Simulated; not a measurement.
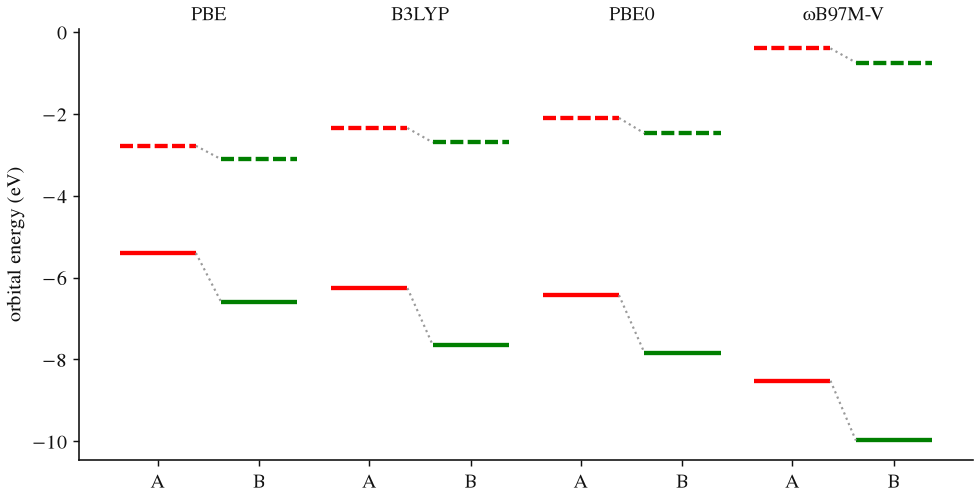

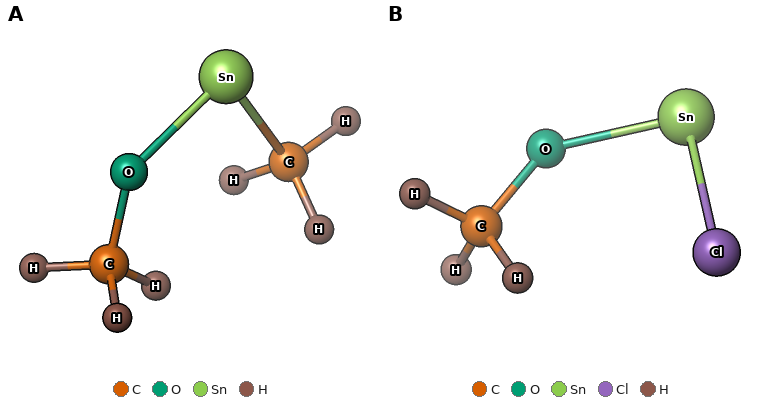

One change: A, C₂H₆OSn (SMILES C[O][Sn][CH3]), becomes B, CH₃ClOSn (SMILES C[O][Sn][Cl]). CH₃ on Sn is replaced by Cl. HOMO (solid) and LUMO (dashed) computed in def2-TZVPP at PBE0-D4/def2-TZVP geometries, both minima by their frequencies, gas phase.

**What does the change do to HOMO and LUMO?**

PBE: the HOMO falls by 1.20 eV, the LUMO falls by 0.33 eV, and the separation goes from 2.62 to 3.49 eV. B3LYP: the HOMO falls by 1.40 eV, the LUMO falls by 0.35 eV, and the separation goes from 3.91 to 4.96 eV. PBE0: the HOMO falls by 1.40 eV, the LUMO falls by 0.37 eV, and the separation goes from 4.33 to 5.36 eV. ωB97M-V: the HOMO falls by 1.46 eV, the LUMO falls by 0.34 eV, and the separation goes from 8.12 to 9.24 eV.

**Do the functionals agree on the effect?**

They agree on the direction for both levels; the HOMO shift lies between −1.46 and −1.20 eV and the LUMO shift between −0.37 and −0.33 eV, while the separations themselves differ by up to 5.7 eV between functionals.

Note: core potentials past krypton; spin-orbit coupling is left out, and with Sn it can shift these values; one conformer of each flexible molecule.
